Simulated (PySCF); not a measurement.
# C2H7F3NPSi2: what the fields show

Input file:

```
{"job": {"kind": "nmr", "xc": "PBE0", "basis": "pcSseg-1"}, "charge": 0, "multiplicity": 1}
F      1.987461    -1.752091     0.222343
C      2.115002    -0.457585     0.608366
F      3.368107    -0.363766     1.095147
F      1.300930    -0.322452     1.675722
C      1.873828     0.540204    -0.449298
P      0.432493     1.259661    -0.934401
N     -0.826073     0.419997    -0.194455
Si    -1.042146    -1.323953    -0.318711
Si    -1.959516     1.392774     0.734262
H      2.779559     0.900879    -0.912676
H     -2.445811    -1.489026    -0.690907
H     -0.758955    -1.946201     0.967367
H     -0.163758    -1.741319    -1.408098
H     -1.612431     1.245147     2.146129
H     -1.760178     2.764911     0.266948
H     -3.296110     0.881763     0.448335
```

Command:

```sh
OMP_NUM_THREADS=1 python probes_run.py task.json out
```

Geometry: GFN2-xTB.

All numbers below come from PBE0/pcSseg-1, SCF density, gas phase, non-relativistic (PySCF 2.14.0).

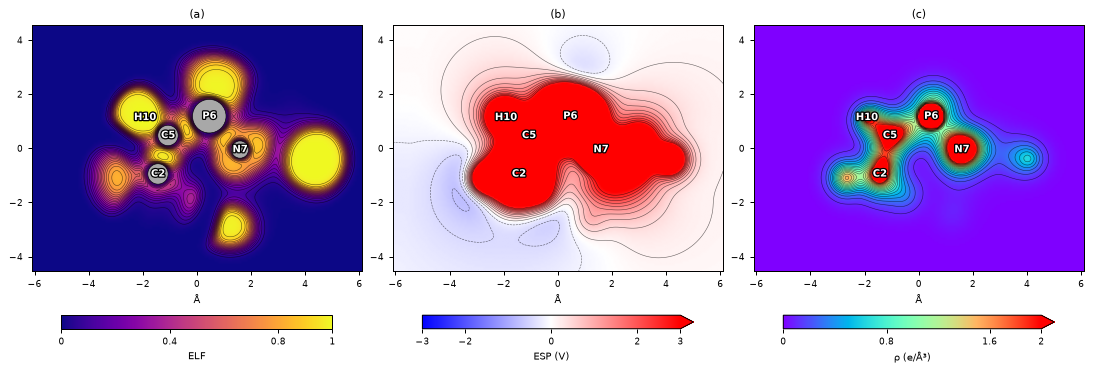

Figure 1. (a) electron localisation function; (b) electrostatic potential; (c) electron density on the plane of atoms P6, C5 and H10. Grey discs cover the atomic cores in the ELF map.

**What does the map show?**

Atoms in the plane: C, P, N and H. C–C (1.47 Å): the density is about 1.9 e/Å³ at the midpoint; the ELF peaks at about 0.95 between the atoms, as expected for localised, covalent bonding. C–P (1.68 Å): ρ at the midpoint is about 1.4 e/Å³; the ELF peaks at about 0.90 between the atoms: localised, covalent bonding. P–N (1.68 Å): ρ at the midpoint is about 1.3 e/Å³; the ELF peaks at about 0.90 between the atoms, as expected for a shared but strongly polarised pair. C–H (1.08 Å): ρ is about 2 e/Å³ halfway; the ELF climbs to about 1 towards the hydrogen, as it does in any bond to H; a covalent bond by its length. The ELF also peaks beside F3 and P6, away from the bonds: lone-pair regions. In this plane, outside the dense part of the molecule, the potential is most negative (−0.8 V) near F3, which lies off the plane.

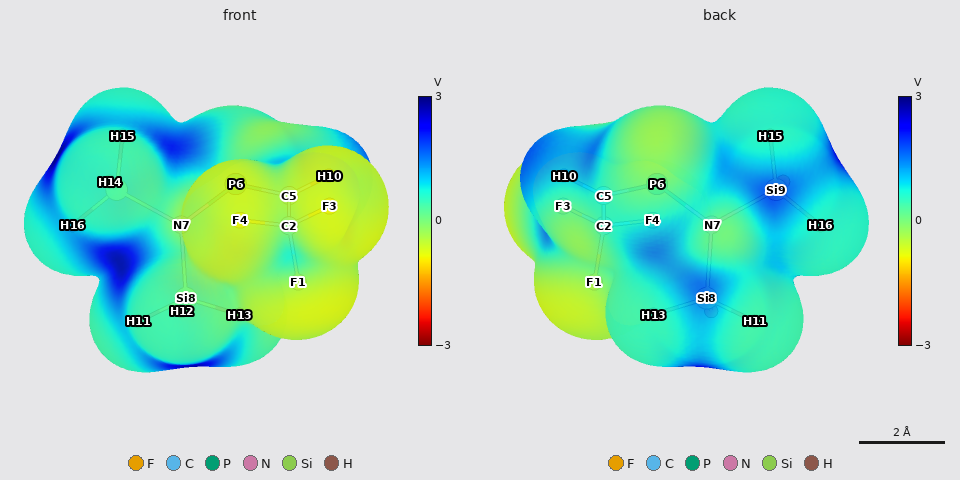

Figure 2. The electrostatic potential painted on the density surface at 0.004 e/bohr³, seen from the front and from behind; red is negative and blue positive.

**Describe the electrostatic potential map.**

The most negative region (about −0.8 V) lies over F1, F3 and F4, the most positive (about +2.7 V) over Si8 and Si9.

**How polar is the molecule by this calculation?**

Its dipole moment is 2.23 D.

The PBE0/pcSseg-1 NMR shielding run behind this (16 atoms in its input) took 48 s (wall time) on one thread of Intel Xeon 6975P-C, with a peak memory of 0.93 GiB. The host was shared with other jobs.
